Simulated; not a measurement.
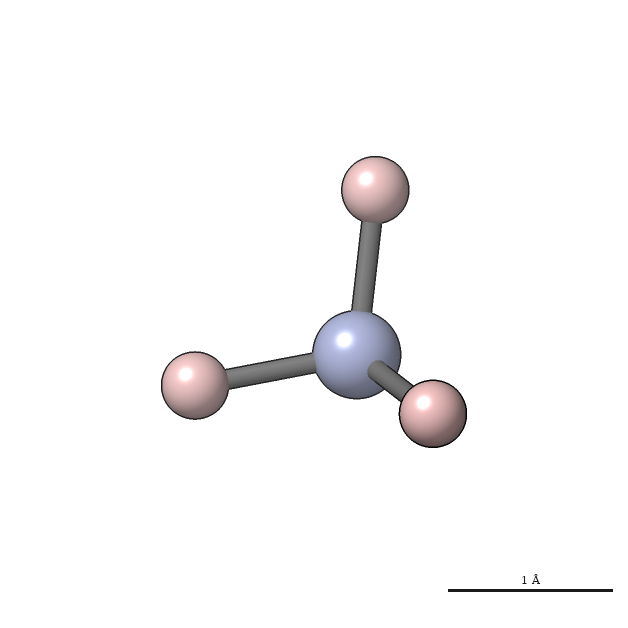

The picture shows a molecular structure as a ball-and-stick model. Every bond is drawn as one stick, whatever its order. Colours: hydrogen pink, nitrogen light blue.

What does the picture show?

It has 4 atoms: 1 nitrogen and 3 hydrogen (NH₃). This geometry has C3v symmetry. Coordination: 1 N trigonal pyramidal.

More results for the same structure follow; atom numbers are the same in all pictures, views and colours differ. Computed geometry: PBE0-D4/def2-TZVP optimisation.

Electronic properties

Method: RKS PBE0-D4/def2-TZVPP.

What does the calculation give?

- HOMO energy (Kohn–Sham orbital): −7.58 eV
- LUMO energy (Kohn–Sham orbital): 1.03 eV
- HOMO–LUMO gap: 8.62 eV

Charges

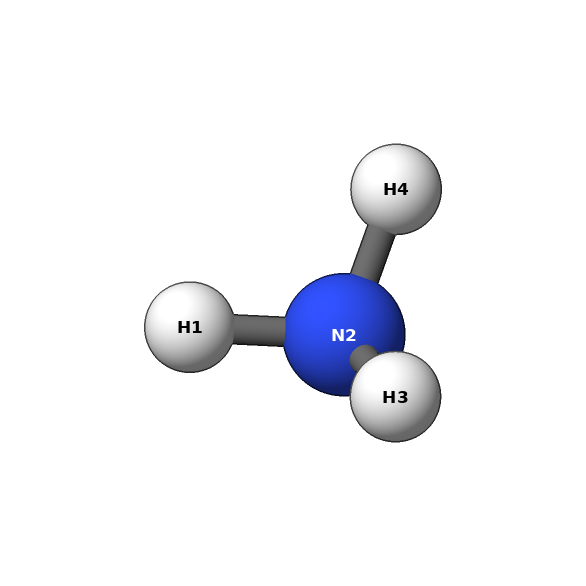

The questions are on Mulliken charges. Level of theory: RKS PBE0-D4/def2-TZVP.

List the Mulliken charges.

| atom | value (e) |
| --- | --- |
| H1 | 0.23 |
| N2 | −0.70 |
| H3 | 0.23 |
| H4 | 0.23 |

Thermal motion

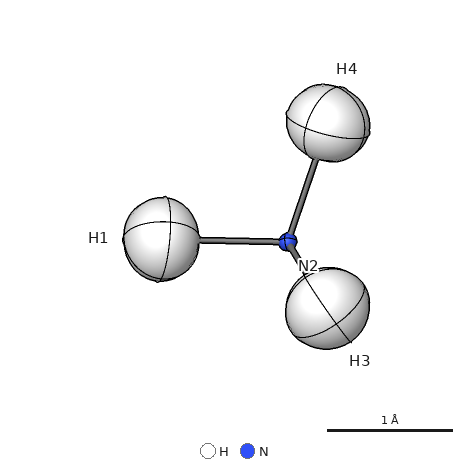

Displacement ellipsoids at the 50 % level, enlarged 3 times, from the internal vibrations of the free molecule (harmonic, no overall translation or rotation; no half-axis is drawn under 0.075 Å). Vibrations computed with RKS PBE0-D4/def2-TZVP. Temperature: 100 K.

Question: Which atom moves most?

Answer: H1, H3, H4, with U_eq = 0.0051 Å².

List U_eq and the three principal root-mean-square amplitudes for each kind of atom.

```json
{"atom": "H1, H3, H4", "U_eq (Å²)": "0.0051", "rms amplitudes (Å)": "0.066, 0.073, 0.074"}
{"atom": "N2", "U_eq (Å²)": "0.00011", "rms amplitudes (Å)": "0.008, 0.008, 0.014"}
```

Mulliken values depend strongly on the basis set and can even reverse the polarity of a bond.

Wall-clock times with 4 atoms in the input: PBE0-D4/def2-TZVPP, 0.15 s; PBE0-D4/def2-TZVP relaxation, 0.7 s; PBE0-D4/def2-TZVP vibrational analysis, 1.2 s. They ran on 8 threads of Intel Xeon Platinum 8375C. Launch command: `dft run in.yaml --threads 8 --pin off --events-out ev --progress --plain --max-ram 19148MiB`. This isn't a like-for-like benchmark. The hosts were shared with other jobs. The program was a development build.
